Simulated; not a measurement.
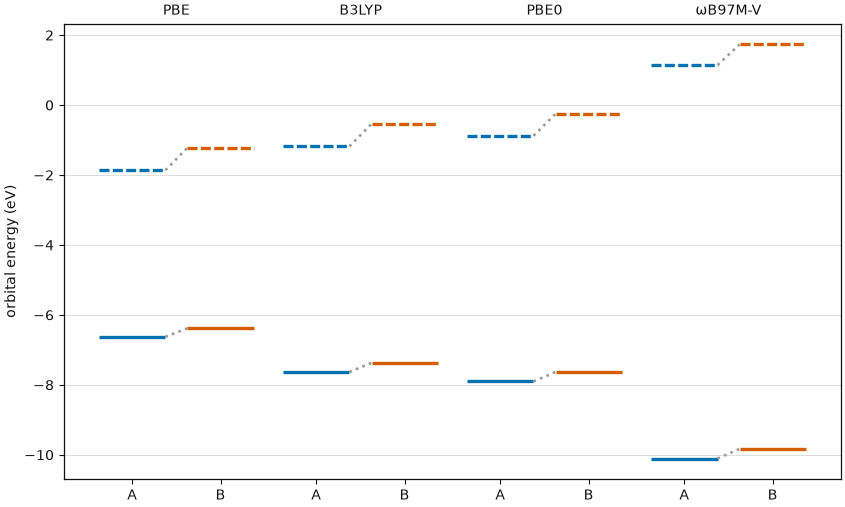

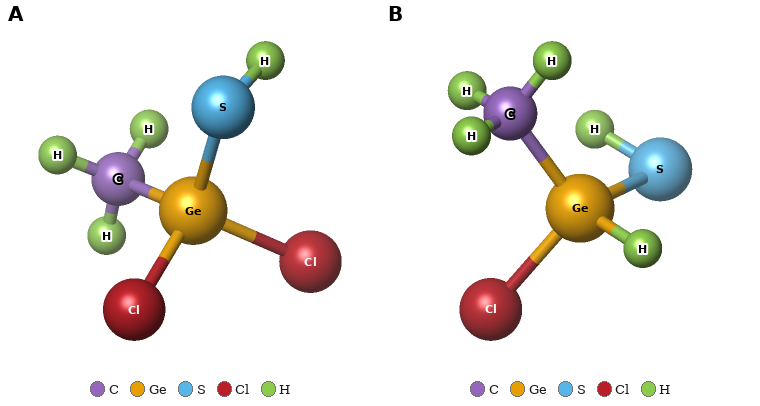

One change: A, CH₄Cl₂GeS (SMILES [CH3][Ge]([SH])([Cl])[Cl]), becomes B, CH₅ClGeS (SMILES [CH3][Ge@H]([SH])[Cl]). Cl on Ge is replaced by H. HOMO (solid) and LUMO (dashed) computed in def2-TZVPP at PBE0-D4/def2-TZVP geometries, both minima by their frequencies, gas phase. Empty levels above zero depend strongly on the basis.

What does the change do to HOMO and LUMO?

PBE: the HOMO rises by 0.24 eV, the LUMO rises by 0.64 eV, and the separation goes from 4.77 to 5.16 eV. B3LYP: the HOMO rises by 0.26 eV, the LUMO rises by 0.64 eV, and the separation goes from 6.45 to 6.83 eV. PBE0: the HOMO rises by 0.27 eV, the LUMO rises by 0.63 eV, and the separation goes from 7.02 to 7.38 eV. ωB97M-V: the HOMO rises by 0.28 eV, the LUMO rises by 0.59 eV, and the separation goes from 11.25 to 11.56 eV.

Do the functionals agree on the effect?

They agree on the direction for both levels; the HOMO shift lies between 0.24 and 0.28 eV and the LUMO shift between 0.59 and 0.64 eV, while the separations themselves differ by up to 6.5 eV between functionals.
